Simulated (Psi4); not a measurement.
Energy and gradient calculation, with input and output: ZnH₂S

System: ZnH₂S.
Method: PBE0/def2-SVPD, RKS (Psi4 1.11).

A bond length was changed on purpose from its optimised value.

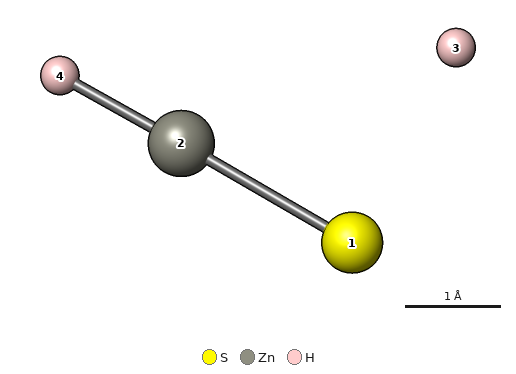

The structure (ball-and-stick view, seen at a tilt; atoms are numbered from 1 in the order of the input). Sticks mark near contacts.

### Summary

- outcome: converged
- total energy: −2177.916556 hartree
- basis functions: 77
- largest force: 2.969 eV/Å
- HOMO: −7.41 eV
- LUMO: −4.42 eV
- dipole moment: 1.16 D
- hardware: 1 thread of Intel Xeon @ 2.50GHz (Skylake/Cascade Lake), 192 GiB of memory available, shared host
- wall time: 16 s
- peak memory: 0.68 GiB

### Input file (h2szn.dat)
```
memory 1600 MB

molecule {
  S     -1.80903482    -3.26544674    -0.48342974
  Zn    -2.30357615     0.57523263    -1.84573330
  H      1.92581989    -2.16335847     1.91769407
  H     -2.68794644     3.27017106    -2.82839089
  units bohr
  symmetry c1
}

set {
  basis                def2-SVPD
  puream               true
  e_convergence        1e-09
  d_convergence        1e-08
  scf_type             pk
  dft_radial_points    99
  dft_spherical_points 590
}

result, w = gradient("pbe0", return_wfn=True)
oeprop(w, "DIPOLE", "QUADRUPOLE", "MULLIKEN_CHARGES")
```

Run as:
```bash
psi4 h2szn.dat h2szn.out -n 1
```

### Log
```
Psi4 1.11 release

gradient() will perform analytic gradient computation.

   => Loading Basis Set <=

    Name: DEF2-SVPD
    Role: ORBITAL
    Keyword: BASIS

         ---------------------------------------------------------
                                   SCF
                              RKS Reference
                        1 Threads,   1525 MiB Core
         ---------------------------------------------------------

  ==> Geometry <==

    Molecular point group: c1
    Full point group: C1

    Geometry (in Bohr), charge = 0, multiplicity = 1:

       Center              X                  Y                   Z               Mass
    ------------   -----------------  -----------------  -----------------  -----------------
         S            0.293486852266    -2.586161359991     0.888859106854    31.972071174400
         ZN          -0.201054477734     1.254518010009    -0.473444453146    63.929142010000
         H            4.028341562266    -1.484073089991     3.289982916854     1.007825032230
         H           -0.585424767734     3.949456440009    -1.456102043146     1.007825032230

  Running in c1 symmetry.

  Rotational constants: A =      2.96382  B =      0.15565  C =      0.14789 [cm^-1]
  Rotational constants: A =  88852.97723  B =   4666.41522  C =   4433.57120 [MHz]
  Nuclear repulsion =  137.966005012452086

  Charge       = 0
  Multiplicity = 1
  Electrons    = 48
  Nalpha       = 24
  Nbeta        = 24

  ==> Algorithm <==

  SCF Algorithm Type is PK.
  DIIS enabled.
  MOM disabled.
  Fractional occupation disabled.
  Guess Type is SAD.
  Energy threshold   = 1.00e-09
  Density threshold  = 1.00e-08
  Integral threshold = 1.00e-12

  ==> Primary Basis <==

  Basis Set: DEF2-SVPD
    Blend: DEF2-SVPD
    Number of shells: 31
    Number of basis functions: 77
    Number of Cartesian functions: 84
    Spherical Harmonics?: true
    Max angular momentum: 3

  ==> DFT Potential <==

   => LibXC <=

    Version 7.1.2

   => Composite Functional: PBE0 <=

    PBE0 Hyb-GGA Exchange-Correlation Functional

    Deriv               =              1
    GGA                 =           TRUE
    Meta                =          FALSE

    Exchange Hybrid     =           TRUE
    MP2 Hybrid          =          FALSE

   => Exchange Functionals <=

    0.7500   Perdew, Burke & Ernzerhof

   => Exact (HF) Exchange <=

    0.2500               HF

   => Correlation Functionals <=

    1.0000   Perdew, Burke & Ernzerhof

   => LibXC Density Thresholds  <==

    XC_HYB_GGA_XC_PBEH:  1.00E-15

   => Molecular Quadrature <=

    Radial Scheme          =       TREUTLER
    Pruning Scheme         =           NONE
    Nuclear Scheme         =       TREUTLER

    Blocking Scheme        =         OCTREE
    BS radius alpha        =              1
    Pruning alpha          =              1
    Radial Points          =             99
    Spherical Points       =            590
    Total Points           =         224839
    Total Blocks           =           1705
    Max Points             =            256
    Max Functions          =             76
    Weights Tolerance      =       1.00E-15

  ==> Integral Setup <==

  Using in-core PK algorithm.
   Calculation information:
      Number of atoms:                   4
      Number of AO shells:              31
      Number of primitives:             63
      Number of atomic orbitals:        84
      Number of basis functions:        77

      Integral cutoff                 1.00e-12
      Number of threads:                 1

  Performing in-core PK
  Using 9021012 doubles for integral storage.
  We computed 113629 shell quartets total.
  Whereas there are 123256 unique shell quartets.

  ==> DiskJK: Disk-Based J/K Matrices <==

    J tasked:                  Yes
    K tasked:                  Yes
    wK tasked:                  No
    Memory [MiB]:              768
    Schwarz Cutoff:          1E-12

  Cached 100.0% of DFT collocation blocks in 0.367 [GiB].

  Minimum eigenvalue in the overlap matrix is 1.7201862646E-03.
  Reciprocal condition number of the overlap matrix is 3.8441617257E-04.
    Using symmetric orthogonalization.

  ==> Pre-Iterations <==

  SCF Guess: Superposition of Atomic Densities via on-the-fly atomic UHF (no occupation information).

   -------------------------
    Irrep   Nso     Nmo
   -------------------------
     A         77      77
   -------------------------
    Total      77      77
   -------------------------

  ==> Iterations <==

                        Total Energy        Delta E     RMS |[F,P]|

   @RKS iter SAD: -2174.55159608626036   -2.17455e+03   0.00000e+00
   @RKS iter   1: -2175.61310361301730   -1.06151e+00   3.07418e-02 ADIIS/DIIS
   @RKS iter   2: -2123.22774514588127    5.23854e+01   7.77621e-02 ADIIS/DIIS
   @RKS iter   3: -2177.65074874291304   -5.44230e+01   1.39684e-02 ADIIS/DIIS
   @RKS iter   4: -2177.86908445509880   -2.18336e-01   3.64130e-03 ADIIS/DIIS
   @RKS iter   5: -2177.87241030518317   -3.32585e-03   2.73311e-03 ADIIS/DIIS
   @RKS iter   6: -2177.91415137995955   -4.17411e-02   8.45454e-04 ADIIS/DIIS
   @RKS iter   7: -2177.91650715906553   -2.35578e-03   1.05883e-04 ADIIS/DIIS
   @RKS iter   8: -2177.91654347728718   -3.63182e-05   4.51382e-05 DIIS
   @RKS iter   9: -2177.91655532024242   -1.18430e-05   7.07057e-06 DIIS
   @RKS iter  10: -2177.91655549164125   -1.71399e-07   2.44054e-06 DIIS
   @RKS iter  11: -2177.91655551271197   -2.10707e-08   2.20943e-07 DIIS
   @RKS iter  12: -2177.91655551284066   -1.28694e-10   2.71339e-08 DIIS
   @RKS iter  13: -2177.91655551284248   -1.81899e-12   4.03204e-09 DIIS
  Energy and wave function converged.

  ==> Post-Iterations <==

   Electrons on quadrature grid:
      Ntotal   =   47.9999998446 ; deviation = -1.554e-07

    Orbital Energies [Eh]
    ---------------------

    Doubly Occupied:

       1A   -347.647383     2A    -89.033485     3A    -42.397709
       4A    -37.352689     5A    -37.352037     6A    -37.351226
       7A     -8.026625     8A     -5.971061     9A     -5.963752
      10A     -5.959575    11A     -4.919890    12A     -3.297134
      13A     -3.295650    14A     -3.294697    15A     -0.700319
      16A     -0.551948    17A     -0.547602    18A     -0.546731
      19A     -0.546432    20A     -0.546398    21A     -0.362048
      22A     -0.322808    23A     -0.309008    24A     -0.272247

    Virtual:

      25A     -0.162481    26A     -0.021607    27A     -0.015913
      28A     -0.005708    29A      0.058667    30A      0.073409
      31A      0.085268    32A      0.088881    33A      0.120493
      34A      0.138079    35A      0.146469    36A      0.157020
      37A      0.164611    38A      0.180986    39A      0.202118
      40A      0.211490    41A      0.228301    42A      0.254446
      43A      0.264613    44A      0.292825    45A      0.344813
      46A      0.345694    47A      0.346531    48A      0.503464
      49A      0.653980    50A      0.696138    51A      0.710002
      52A      0.835711    53A      0.839199    54A      0.844371
      55A      0.849496    56A      0.855338    57A      0.911869
      58A      0.987462    59A      1.109123    60A      1.329702
      61A      1.331606    62A      1.376067    63A      1.382209
      64A      1.599811    65A      1.621179    66A      1.642151
      67A      1.675216    68A      1.765942    69A      1.778332
      70A      2.305939    71A      6.508499    72A      6.508516
      73A      6.511464    74A      6.511503    75A      6.515619
      76A      6.516624    77A      6.563631

    Final Occupation by Irrep:
              A
    DOCC [    24 ]
    NA   [    24 ]
    NB   [    24 ]

  @RKS Final Energy: -2177.91655551284248

   => Energetics <=

    Nuclear Repulsion Energy =            137.9660050124520865
    One-Electron Energy =               -3307.2410800953666694
    Two-Electron Energy =                1064.5719995542424385
    DFT Exchange-Correlation Energy =     -73.2134799841706183
    Empirical Dispersion Energy =           0.0000000000000000
    VV10 Nonlocal Energy =                  0.0000000000000000
    Total Energy =                      -2177.9165555128429332

Computation Completed

Properties will be evaluated at   0.000000,   0.000000,   0.000000 [a0]

Properties computed using the SCF density matrix

 Multipole Moments:

 ------------------------------------------------------------------------------------
     Multipole            Electronic (a.u.)      Nuclear  (a.u.)        Total (a.u.)
 ------------------------------------------------------------------------------------

 L = 1.  Multiply by 2.5417464519 to convert [e a0] to [Debye]
 Dipole X            :         -1.9980799            2.1070721            0.1089922
 Dipole Y            :          1.7185760           -1.2776581            0.4409179
 Dipole Z            :         -1.8893429            1.8522930           -0.0370500
 Magnitude           :                                                    0.4556979

 ------------------------------------------------------------------------------------

	total time  =         10 seconds =       0.17 minutes

         ------------------------------------------------------------
                                   SCF GRAD
         ------------------------------------------------------------

  ==> Geometry <==

    Molecular point group: c1
    Full point group: C1

    Geometry (in Bohr), charge = 0, multiplicity = 1:

       Center              X                  Y                   Z               Mass
    ------------   -----------------  -----------------  -----------------  -----------------
         S            0.293486852266    -2.586161359991     0.888859106854    31.972071174400
         ZN          -0.201054477734     1.254518010009    -0.473444453146    63.929142010000
         H            4.028341562266    -1.484073089991     3.289982916854     1.007825032230
         H           -0.585424767734     3.949456440009    -1.456102043146     1.007825032230

  Nuclear repulsion =  137.966005012452086

  ==> Basis Set <==

  Basis Set: DEF2-SVPD
    Blend: DEF2-SVPD
    Number of shells: 31
    Number of basis functions: 77
    Number of Cartesian functions: 84
    Spherical Harmonics?: true
    Max angular momentum: 3

  ==> DirectJKGrad: Integral-Direct SCF Gradients <==

    Gradient:                    1
    J tasked:                  Yes
    K tasked:                  Yes
    wK tasked:                  No
    Integrals threads:           1
    Schwarz Cutoff:          1E-12

  ==> DFT Potential <==

   => LibXC <=

    Version 7.1.2

   => Composite Functional: PBE0 <=

    PBE0 Hyb-GGA Exchange-Correlation Functional

    Deriv               =              1
    GGA                 =           TRUE
    Meta                =          FALSE

    Exchange Hybrid     =           TRUE
    MP2 Hybrid          =          FALSE

   => Exchange Functionals <=

    0.7500   Perdew, Burke & Ernzerhof

   => Exact (HF) Exchange <=

    0.2500               HF

   => Correlation Functionals <=

    1.0000   Perdew, Burke & Ernzerhof

   => LibXC Density Thresholds  <==

    XC_HYB_GGA_XC_PBEH:  1.00E-15

   => Molecular Quadrature <=

    Radial Scheme          =       TREUTLER
    Pruning Scheme         =           NONE
    Nuclear Scheme         =       TREUTLER

    Blocking Scheme        =         OCTREE
    BS radius alpha        =              1
    Pruning alpha          =              1
    Radial Points          =             99
    Spherical Points       =            590
    Total Points           =         224839
    Total Blocks           =           1705
    Max Points             =            256
    Max Functions          =             76
    Weights Tolerance      =       1.00E-15

  -Total Gradient:
     Atom            X                  Y                   Z
    ------   -----------------  -----------------  -----------------
       1       -0.045025568636    -0.005986555438    -0.030858372003
       2       -0.002539049758    -0.005908060698    -0.000282626387
       3        0.047305546823     0.011186925552     0.031138777863
       4        0.000260576886     0.000705337872     0.000003920716

	total time  =          4 seconds =       0.07 minutes

Properties will be evaluated at   0.000000,   0.000000,   0.000000 [a0]
OEProp: No title given, name of density matrix used for the following properties is 'SCF density'

 Multipole Moments:

 ------------------------------------------------------------------------------------
     Multipole            Electronic (a.u.)      Nuclear  (a.u.)        Total (a.u.)
 ------------------------------------------------------------------------------------

 L = 1.  Multiply by 2.5417464519 to convert [e a0] to [Debye]
 Dipole X            :         -1.9980799            2.1070721            0.1089922
 Dipole Y            :          1.7185760           -1.2776581            0.4409179
 Dipole Z            :         -1.8893429            1.8522930           -0.0370500
 Magnitude           :                                                    0.4556979

 L = 2.  Multiply by 1.3450342976 to convert [e a0^2] to [Debye ang]
 Quadrupole XX       :        -38.9914334           19.1610975          -19.8303359
 Quadrupole XY       :         28.8300635          -28.0013265            0.8287369
 Quadrupole XZ       :        -19.1655246           21.1351523            1.9696277
 Quadrupole YY       :       -198.1436164          172.0268315          -26.1167849
 Quadrupole YZ       :         66.6795910          -65.2314537            1.4481372
 Quadrupole ZZ       :        -54.1372127           32.3098384          -21.8273742
 Traceless XX        :         58.0993208          -55.3381583            2.7611624
 Traceless YY        :       -101.0528622           97.5275757           -3.5252865
 Traceless ZZ        :         42.9535415          -42.1894174            0.7641241

 ------------------------------------------------------------------------------------
  Mulliken Charges: (a.u.)
   Center  Symbol    Alpha    Beta     Spin     Total
       1     S     8.32572  8.32572  0.00000 -0.65144
       2    ZN    14.74982 14.74982  0.00000  0.50036
       3     H     0.44640  0.44640  0.00000  0.10720
       4     H     0.47806  0.47806  0.00000  0.04389

   Total alpha = 24.00000, Total beta = 24.00000, Total charge = -0.00000

    Psi4 run time: 0:00:14.77
```

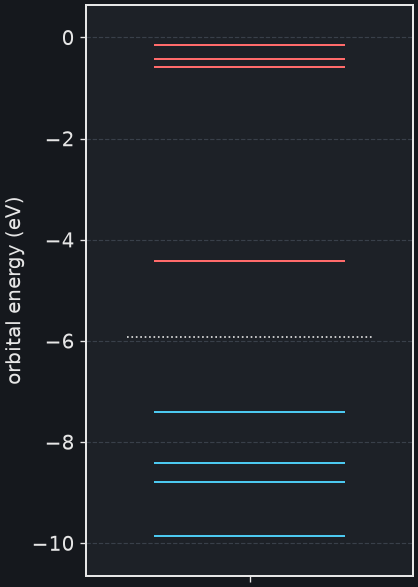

Orbital energies near the frontier; the dotted line parts filled from empty levels, and levels within 0.02 eV of each other stand side by side. Highest filled −7.41 eV, lowest empty −4.42 eV, 2.99 eV apart.

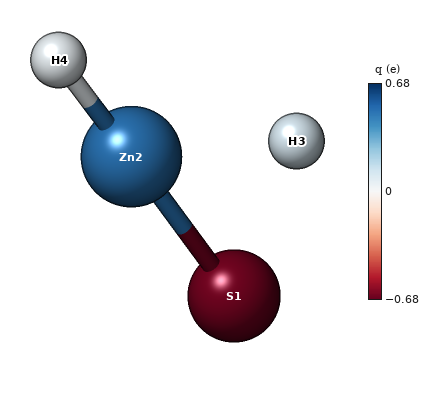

Mulliken charges, as the colour of each atom (ball-and-stick view, seen at an oblique angle; atoms are numbered from 1 in the order of the input). By element: S −0.65, Zn +0.50 and H +0.04 to +0.11 e.
